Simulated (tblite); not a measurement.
C3H11F2NSi2: geometry relaxation (part 1 of 4)

C3H11F2NSi2, computed with GFN2-xTB geometry optimisation, gas phase (tblite 0.8.0).

It belongs to a series of runs on one base structure; here: constitutional isomer.

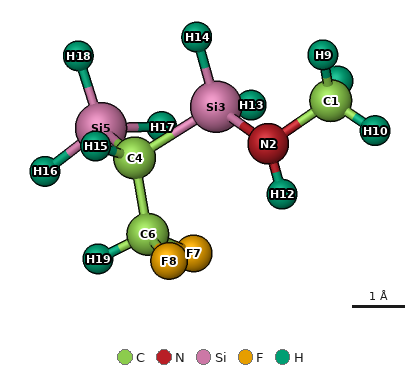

Fig. 1: The structure as given in the input (ball-and-stick view, seen at a tilt; atoms are numbered from 1 in the order of the input).

**The input**
```
{"job": {"kind": "relax", "xc": "GFN2-xTB", "basis": "xTB"}, "charge": 0, "multiplicity": 1}
C      3.048100    -0.259300    -0.314400
N      1.706900    -0.845600    -0.462100
Si     0.621200     0.153500     0.508800
C     -1.182200    -0.397600     0.377400
Si    -2.205400     1.028400     1.010300
C     -1.570500    -0.732900    -1.033000
F     -1.435200     0.337000    -1.891800
F     -0.913100    -1.815600    -1.547100
H      3.553900    -0.610400     0.599100
H      3.665300    -0.454900    -1.193900
H      2.849800     0.836300    -0.167400
H      1.459000    -0.890200    -1.457600
H      0.599300     1.567200     0.063200
H      1.010300     0.103100     1.902000
H     -1.351300    -1.290700     1.029800
H     -3.633000     0.856600     0.752900
H     -1.639900     2.232300     0.370600
H     -1.944800     1.168700     2.452700
H     -2.648300    -0.976700    -1.007000
```

The first line tells a small driver script what to run in tblite; the rest is the geometry in Å.

Machine: 1 CPU thread, shared host.

Run as:
```bash
OMP_NUM_THREADS=1 python <driver script> task.json out
```

**Output**
```
step      E/eV     max force
  0    -758.58493    1.377
  1    -758.71441    0.964
  2    -758.80613    0.868
  3    -758.85074    0.756
  4    -758.89966    0.448
  5    -758.92874    0.427
  6    -758.95555    0.347
  7    -758.97327    0.295
  8    -758.98664    0.268
  9    -758.99736    0.230
 10    -759.00841    0.290
 11    -759.02043    0.284
 12    -759.03334    0.228
 13    -759.04508    0.273
 14    -759.05576    0.269
 15    -759.06807    0.290
 16    -759.07936    0.257
 17    -759.08715    0.325
 18    -759.09189    0.315
 19    -759.09638    0.150
 20    -759.10252    0.179
 21    -759.10633    0.149
 22    -759.10921    0.124
 23    -759.11152    0.149
 24    -759.11547    0.158
 25    -759.12023    0.163
 26    -759.12491    0.139
 27    -759.12854    0.112
 28    -759.13190    0.118
 29    -759.13589    0.145
 30    -759.14061    0.186
 31    -759.14532    0.171
 32    -759.14931    0.146
 33    -759.15236    0.132
 34    -759.15394    0.208
 35    -759.15615    0.171
 36    -759.15784    0.128
 37    -759.16075    0.086
 38    -759.16208    0.081
 39    -759.16412    0.089
 40    -759.16551    0.084
 41    -759.16719    0.097
 42    -759.16885    0.098
 43    -759.17033    0.083
 44    -759.17152    0.118
 45    -759.17271    0.092
 46    -759.17421    0.110
 47    -759.17576    0.082
 48    -759.17702    0.081
 49    -759.17830    0.079
 50    -759.17959    0.099
 51    -759.18098    0.113
 52    -759.18224    0.083
 53    -759.18325    0.078
 54    -759.18413    0.073
 55    -759.18524    0.094
 56    -759.18692    0.112
 57    -759.18902    0.113
 58    -759.19088    0.080
 59    -759.19209    0.173
 60    -759.19269    0.183
 61    -759.19375    0.070
 62    -759.19508    0.089
 63    -759.19672    0.107
 64    -759.19815    0.097
 65    -759.19950    0.094
 66    -759.20067    0.083
 67    -759.20196    0.066
 68    -759.20295    0.056
 69    -759.20374    0.046
 70    -759.20428    0.038
 71    -759.20460    0.041
 72    -759.20482    0.047
 73    -759.20504    0.052
 74    -759.20533    0.043
 75    -759.20546    0.025
 76    -759.20554    0.020
 77    -759.20561    0.030
 78    -759.20568    0.033
 79    -759.20576    0.023
 80    -759.20582    0.017
 81    -759.20587    0.017
 82    -759.20592    0.016
 83    -759.20598    0.020
 84    -759.20605    0.017
 85    -759.20611    0.018
 86    -759.20616    0.024
 87    -759.20623    0.026
 88    -759.20634    0.038
 89    -759.20649    0.035
 90    -759.20664    0.024
 91    -759.20674    0.032
 92    -759.20683    0.029
 93    -759.20690    0.024
 94    -759.20696    0.014
 95    -759.20699    0.016
 96    -759.20703    0.021
 97    -759.20709    0.031
 98    -759.20719    0.037
 99    -759.20730    0.029
100    -759.20740    0.039
101    -759.20751    0.054
102    -759.20768    0.052
103    -759.20799    0.081
104    -759.20857    0.107
105    -759.20964    0.110
106    -759.21073    0.085
107    -759.19778    0.546
108    -759.21287    0.085
109    -759.21416    0.089
110    -759.20695    0.756
111    -759.21787    0.072
112    -759.22024    0.070
113    -759.21235    0.440
114    -759.22346    0.070
115    -759.22533    0.064
116    -759.21852    0.441
117    -759.22898    0.077
118    -759.23087    0.084
119    -759.23050    0.378
120    -759.23641    0.087
121    -759.23838    0.114
122    -759.24133    0.224
123    -759.24357    0.116
124    -759.24462    0.136
125    -759.24674    0.093
126    -759.24809    0.069
127    -759.24922    0.095
128    -759.24982    0.095
129    -759.25043    0.112
130    -759.25111    0.076
131    -759.25200    0.051
132    -759.25266    0.052
133    -759.25305    0.044
134    -759.25338    0.044
135    -759.25362    0.044
136    -759.25392    0.030
137    -759.25412    0.028
138    -759.25436    0.029
139    -759.25457    0.036
140    -759.25475    0.033
141    -759.25487    0.021
142    -759.25493    0.021
143    -759.25498    0.018
144    -759.25502    0.017
145    -759.25507    0.016
146    -759.25510    0.014
147    -759.25513    0.009
```

**Trajectory as extended XYZ (Å, eV, eV/Å), 43 of the 148 frames kept, from step=0 to step=147**
```
19
Properties=species:S:1:pos:R:3:forces:R:3 step=0 energy=-758.58493
C     3.0481   -0.2593   -0.3144   -0.4900   0.8860   0.1470
N     1.7069   -0.8456   -0.4621   -0.3770   0.8190   0.3400
Si    0.6212    0.1535    0.5088    0.2630  -0.5970  -0.8880
C    -1.1822   -0.3976    0.3774    0.5640  -0.8790   0.2770
Si   -2.2054    1.0284    1.0103   -0.1250   0.9070   0.3950
C    -1.5705   -0.7329   -1.0330   -0.8980  -0.0760   0.5270
F    -1.4352    0.3370   -1.8918    0.3210  -0.7620   0.3570
F    -0.9131   -1.8156   -1.5471   -0.0770   0.6800  -0.0720
H     3.5539   -0.6104    0.5991   -0.3440  -0.1080  -0.4450
H     3.6653   -0.4549   -1.1939   -0.0850   0.0990   0.2800
H     2.8498    0.8363   -0.1674    1.1530  -0.6580  -0.3660
H     1.4590   -0.8902   -1.4576    0.1070  -0.1830   0.6460
H     0.5993    1.5672    0.0632    0.2350  -0.1250   0.0250
H     1.0103    0.1031    1.9020    0.1720  -0.0970   0.2530
H    -1.3513   -1.2907    1.0298    0.1030   0.5350  -0.7550
H    -3.6330    0.8566    0.7529    0.0020  -0.0300  -0.0460
H    -1.6399    2.2323    0.3706   -0.4300  -0.1100   0.0580
H    -1.9448    1.1687    2.4527   -0.1110  -0.1210  -0.1600
H    -2.6483   -0.9767   -1.0070    0.0180  -0.1820  -0.5710
19
Properties=species:S:1:pos:R:3:forces:R:3 step=4 energy=-758.89966
C     3.0325   -0.2326   -0.3176    0.2920   0.1800  -0.0190
N     1.7080   -0.7857   -0.4445   -0.0970  -0.0160  -0.0060
Si    0.6196    0.1406    0.4885   -0.0700   0.2130   0.2350
C    -1.1749   -0.4015    0.3884   -0.3930  -0.0060   0.0690
Si   -2.2054    1.0619    1.0299   -0.0620  -0.1320  -0.0170
C    -1.6184   -0.7416   -0.9904   -0.0050  -0.0160  -0.2960
F    -1.4054    0.2815   -1.8571   -0.0530   0.3700  -0.0670
F    -0.9190   -1.7646   -1.5537    0.0600  -0.2870   0.1300
H     3.5166   -0.6276    0.5658    0.0370  -0.1700   0.2280
H     3.6531   -0.4482   -1.1710    0.1490  -0.1850  -0.3080
H     2.9709    0.8444   -0.1984    0.3390   0.2900  -0.0420
H     1.4618   -0.9232   -1.4109   -0.0670  -0.2390  -0.0840
H     0.6280    1.5509    0.0670    0.1100   0.1150   0.0010
H     1.0230    0.0895    1.8987    0.0290  -0.0940  -0.0400
H    -1.3468   -1.2860    0.9894   -0.0060  -0.1340   0.1500
H    -3.6278    0.8544    0.7487    0.0270  -0.0090  -0.0040
H    -1.6853    2.2442    0.3656   -0.1940   0.1910  -0.0660
H    -1.9562    1.1582    2.4576   -0.0400  -0.0140   0.1660
H    -2.6842   -1.0053   -1.0633   -0.0570  -0.0590  -0.0280
19
Properties=species:S:1:pos:R:3:forces:R:3 step=7 energy=-758.97327
C     3.0576   -0.2137   -0.3244    0.0500  -0.0440  -0.0440
N     1.7101   -0.7506   -0.4398    0.0600   0.2840  -0.0510
Si    0.6039    0.1587    0.5032   -0.0110  -0.0690  -0.2090
C    -1.2098   -0.4019    0.3934    0.1410  -0.1960  -0.0840
Si   -2.2127    1.0655    1.0392   -0.0660   0.1150   0.0650
C    -1.6369   -0.7457   -1.0007    0.0520   0.0480  -0.0460
F    -1.3997    0.2948   -1.8467   -0.1530   0.0810  -0.0440
F    -0.9171   -1.7717   -1.5405   -0.0400  -0.0910   0.1040
H     3.5023   -0.6511    0.5704    0.1040   0.1050  -0.0600
H     3.6612   -0.4669   -1.1904    0.0240  -0.1390  -0.0080
H     3.0684    0.8819   -0.2180    0.0320  -0.2670  -0.0190
H     1.4561   -0.9676   -1.3941    0.0400  -0.0680   0.1290
H     0.6546    1.5593    0.0698   -0.0120   0.1980   0.0470
H     1.0329    0.0708    1.8949    0.0000  -0.0670   0.1240
H    -1.3478   -1.3021    0.9904   -0.0740   0.0580   0.0600
H    -3.6253    0.8521    0.7462   -0.1370  -0.0170   0.0090
H    -1.7333    2.2707    0.3574   -0.1890  -0.0360   0.0810
H    -1.9675    1.1517    2.4780   -0.0510   0.0040  -0.0330
H    -2.7068   -1.0249   -1.0956    0.2320   0.1010  -0.0230
19
Properties=species:S:1:pos:R:3:forces:R:3 step=10 energy=-759.00841
C     3.0802   -0.2150   -0.3353    0.0130  -0.1380  -0.0460
N     1.7191   -0.7022   -0.4463    0.0020   0.0040  -0.0580
Si    0.5963    0.1692    0.4963    0.0960   0.1780   0.1330
C    -1.2148   -0.4123    0.3891    0.0660   0.2720   0.0750
Si   -2.2254    1.0694    1.0471   -0.0600  -0.1890  -0.0740
C    -1.6348   -0.7424   -1.0104    0.0630   0.0000   0.1480
F    -1.4159    0.3114   -1.8482    0.0330  -0.1650  -0.0090
F    -0.9196   -1.7872   -1.5233    0.0320   0.1230  -0.0920
H     3.5120   -0.6505    0.5666    0.1290   0.0240  -0.0690
H     3.6703   -0.4968   -1.2028    0.0290  -0.1000   0.0430
H     3.1211    0.8728   -0.2304    0.0150  -0.0380  -0.0530
H     1.4594   -1.0008   -1.3727    0.0830  -0.0540   0.0140
H     0.6646    1.5873    0.0802   -0.0860   0.0020   0.1270
H     1.0342    0.0526    1.9011   -0.1060  -0.0120  -0.1310
H    -1.3588   -1.3046    0.9995   -0.0390   0.0840  -0.0720
H    -3.6410    0.8484    0.7473   -0.0550  -0.0270   0.0470
H    -1.7826    2.2823    0.3633   -0.1040  -0.0010   0.0570
H    -1.9801    1.1494    2.4857   -0.0440   0.0040  -0.0390
H    -2.6939   -1.0220   -1.1142   -0.0660   0.0320  -0.0010
19
Properties=species:S:1:pos:R:3:forces:R:3 step=14 energy=-759.05576
C     3.1238   -0.2373   -0.3631    0.0280   0.0580   0.0260
N     1.7308   -0.6106   -0.4708    0.0470  -0.1230   0.0180
Si    0.6078    0.2232    0.5021   -0.0140  -0.1130  -0.1100
C    -1.2076   -0.3799    0.3944   -0.0640  -0.0330  -0.1340
Si   -2.2713    1.0491    1.0501   -0.0990   0.1490   0.0320
C    -1.6287   -0.7344   -0.9988   -0.0470   0.0580  -0.1570
F    -1.4252    0.3018   -1.8558    0.1760   0.0820  -0.0980
F    -0.9104   -1.7777   -1.5126    0.1000   0.0660   0.0130
H     3.5616   -0.6548    0.5446   -0.0250  -0.1570   0.0190
H     3.6956   -0.5815   -1.2193   -0.0200  -0.0360  -0.0280
H     3.2327    0.8458   -0.2766    0.0000   0.0450  -0.1360
H     1.4865   -1.0805   -1.3244   -0.0090  -0.0240   0.0140
H     0.6599    1.6462    0.1356   -0.0760   0.0930   0.0980
H     1.0126    0.0168    1.8922    0.0040   0.0490   0.1460
H    -1.3802   -1.2774    0.9936    0.1680   0.1020   0.0110
H    -3.6875    0.8287    0.7625   -0.0810  -0.1310   0.0400
H    -1.9052    2.3004    0.3907   -0.0020  -0.0120   0.0080
H    -2.0181    1.1440    2.4868   -0.0500  -0.0240  -0.0230
H    -2.6870   -1.0126   -1.1385   -0.0360  -0.0470   0.2620
19
Properties=species:S:1:pos:R:3:forces:R:3 step=18 energy=-759.09189
C     3.1561   -0.2551   -0.3793   -0.0370  -0.0280  -0.0300
N     1.7484   -0.5856   -0.4793   -0.0400  -0.1490  -0.1470
Si    0.6190    0.2443    0.4945   -0.0300   0.0240   0.0990
C    -1.2077   -0.3416    0.3749    0.0650   0.0870   0.0480
Si   -2.3227    1.0492    1.0501    0.0230  -0.0170  -0.0340
C    -1.6219   -0.7145   -1.0138    0.0930   0.0380   0.0500
F    -1.3982    0.3047   -1.8863   -0.1200   0.0150  -0.0330
F    -0.8834   -1.7532   -1.5097   -0.0520  -0.0320   0.0200
H     3.5938   -0.6846    0.5287   -0.1080   0.0450  -0.0420
H     3.7079   -0.6453   -1.2320   -0.0460   0.0340  -0.0120
H     3.2902    0.8301   -0.3355    0.0440  -0.1150  -0.0180
H     1.5054   -1.1331   -1.2948    0.0090   0.1640   0.2690
H     0.6318    1.6965    0.2015    0.0300  -0.1430   0.0370
H     0.9902    0.0095    1.9044   -0.0130   0.0750  -0.0760
H    -1.3566   -1.2322    0.9886    0.0920   0.0080  -0.0340
H    -3.7392    0.7823    0.7850    0.0050  -0.1090   0.0230
H    -1.9822    2.3116    0.4105   -0.0110   0.0780  -0.0650
H    -2.0556    1.1359    2.4814   -0.0500  -0.0270   0.0540
H    -2.6850   -1.0095   -1.0962    0.1460   0.0500  -0.1080
19
Properties=species:S:1:pos:R:3:forces:R:3 step=21 energy=-759.10633
C     3.1608   -0.2632   -0.3897   -0.0280  -0.0170  -0.0110
N     1.7516   -0.5759   -0.4762   -0.0670   0.0320   0.0170
Si    0.6194    0.2481    0.4979    0.0980   0.0680   0.0890
C    -1.2016   -0.3247    0.3729   -0.0020   0.0420   0.0260
Si   -2.3353    1.0533    1.0495    0.0010   0.0070  -0.0100
C    -1.6105   -0.7030   -1.0147   -0.0030  -0.0040  -0.0060
F    -1.4061    0.3106   -1.8984    0.0000  -0.0030  -0.0010
F    -0.8818   -1.7515   -1.5028    0.0690   0.0210  -0.0090
H     3.5851   -0.6902    0.5193    0.0350  -0.0230   0.0810
H     3.7054   -0.6614   -1.2401   -0.0260  -0.0610  -0.0750
H     3.3234    0.8146   -0.3573   -0.0340   0.0360   0.0100
H     1.5048   -1.1431   -1.2656   -0.0900  -0.0390  -0.0390
H     0.6321    1.6959    0.2244    0.0460  -0.0050  -0.0200
H     0.9856    0.0154    1.9031    0.0140   0.0380   0.0390
H    -1.3363   -1.2196    0.9833    0.0240   0.0080  -0.0270
H    -3.7529    0.7525    0.7940    0.1110  -0.0670   0.0180
H    -2.0119    2.3268    0.4066   -0.0460  -0.0520   0.0060
H    -2.0753    1.1289    2.4880   -0.0490  -0.0080  -0.0450
H    -2.6662   -1.0040   -1.1016   -0.0540   0.0270  -0.0420
19
Properties=species:S:1:pos:R:3:forces:R:3 step=24 energy=-759.11547
C     3.1737   -0.2799   -0.4060    0.0060  -0.0200   0.0240
N     1.7524   -0.5485   -0.4838    0.0380   0.0510  -0.0280
Si    0.6347    0.2710    0.5114   -0.0570  -0.0380  -0.0420
C    -1.1934   -0.2938    0.3694    0.0440  -0.0710  -0.0710
Si   -2.3601    1.0537    1.0480    0.0690  -0.0460   0.0110
C    -1.5997   -0.6884   -1.0176   -0.0200   0.0150  -0.0250
F    -1.4077    0.3144   -1.9155    0.0470   0.0270   0.0090
F    -0.8634   -1.7387   -1.4957    0.0310   0.0610   0.0220
H     3.5946   -0.7030    0.5130   -0.0210   0.0150  -0.0750
H     3.7014   -0.7069   -1.2588   -0.0920  -0.0100   0.0610
H     3.3697    0.7957   -0.3920   -0.0760  -0.0540   0.0090
H     1.4976   -1.1738   -1.2275   -0.0950   0.0030   0.0270
H     0.6347    1.7152    0.2600    0.0930   0.1100  -0.0580
H     0.9779    0.0202    1.9133    0.0600   0.0190   0.1450
H    -1.3142   -1.1949    0.9734   -0.0160   0.0000   0.0160
H    -3.7646    0.7043    0.8101    0.0240  -0.0650  -0.0300
H    -2.0755    2.3361    0.4114   -0.0260  -0.0120  -0.0180
H    -2.1118    1.1199    2.4863   -0.0120   0.0180   0.0140
H    -2.6560   -0.9932   -1.1069    0.0010  -0.0030   0.0100
19
Properties=species:S:1:pos:R:3:forces:R:3 step=28 energy=-759.13190
C     3.1642   -0.3005   -0.4167   -0.0940   0.0270  -0.0260
N     1.7384   -0.5270   -0.4870   -0.1000  -0.0190   0.0160
Si    0.6495    0.2898    0.5377   -0.0080   0.1040   0.0350
C    -1.1716   -0.2761    0.3588   -0.0160  -0.0020   0.0650
Si   -2.3556    1.0452    1.0446   -0.0530  -0.0200   0.0190
C    -1.5854   -0.6689   -1.0267    0.0660   0.0160   0.0050
F    -1.4032    0.3301   -1.9300    0.0780   0.0360   0.0240
F    -0.8335   -1.7132   -1.4888   -0.0200  -0.0130  -0.1000
H     3.5857   -0.7145    0.5036   -0.0070  -0.0680  -0.0430
H     3.6636   -0.7457   -1.2732    0.0200  -0.0260   0.0210
H     3.3704    0.7705   -0.4126    0.0050   0.0260  -0.0190
H     1.4445   -1.1859   -1.1878    0.0430   0.0020   0.0590
H     0.6765    1.7365    0.2664    0.0660   0.0070   0.0080
H     0.9916    0.0516    1.9571   -0.0250   0.0370  -0.1090
H    -1.2837   -1.1776    0.9623   -0.0580  -0.0510   0.0100
H    -3.7406    0.6230    0.8165   -0.0320  -0.0300  -0.0680
H    -2.1269    2.3353    0.4005   -0.0060  -0.0350   0.0040
H    -2.1520    1.1148    2.4876    0.0680   0.0380   0.0370
H    -2.6417   -0.9782   -1.1197    0.0720  -0.0280   0.0610
```

Timing: the GFN2-xTB geometry optimisation behind this (19 atoms in its input) took 2.2 s (wall time) on one thread of Arm Neoverse N1, with a peak memory of 0.18 GiB. The machine was shared, so the time is rough.
